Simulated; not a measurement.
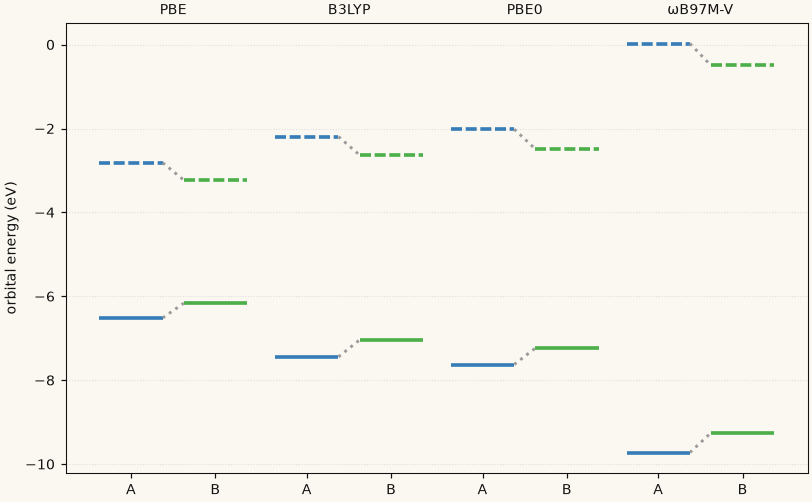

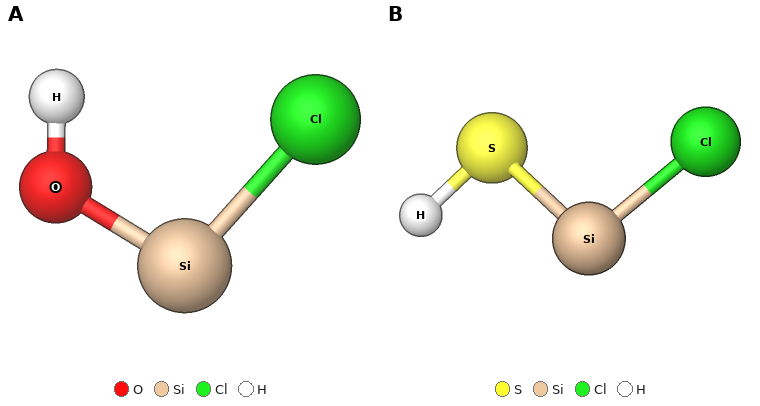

One change: A, SiHOCl (SMILES O[Si]Cl), becomes B, SiHSCl (SMILES S[Si]Cl). OH on Si is replaced by SH. HOMO (solid) and LUMO (dashed) computed in def2-TZVPP at PBE0-D4/def2-TZVP geometries, both minima by their frequencies, gas phase. Empty levels above zero depend strongly on the basis.

### What does the change do to HOMO and LUMO?

PBE: the HOMO rises by 0.35 eV, the LUMO falls by 0.41 eV, and the separation goes from 3.70 to 2.93 eV. B3LYP: the HOMO rises by 0.40 eV, the LUMO falls by 0.44 eV, and the separation goes from 5.25 to 4.41 eV. PBE0: the HOMO rises by 0.39 eV, the LUMO falls by 0.47 eV, and the separation goes from 5.61 to 4.75 eV. ωB97M-V: the HOMO rises by 0.47 eV, the LUMO falls by 0.52 eV, and the separation goes from 9.75 to 8.76 eV.

### Do the functionals agree on the effect?

They agree on the direction for both levels; the HOMO shift lies between 0.35 and 0.47 eV and the LUMO shift between −0.52 and −0.41 eV, while the separations themselves differ by up to 6.1 eV between functionals.
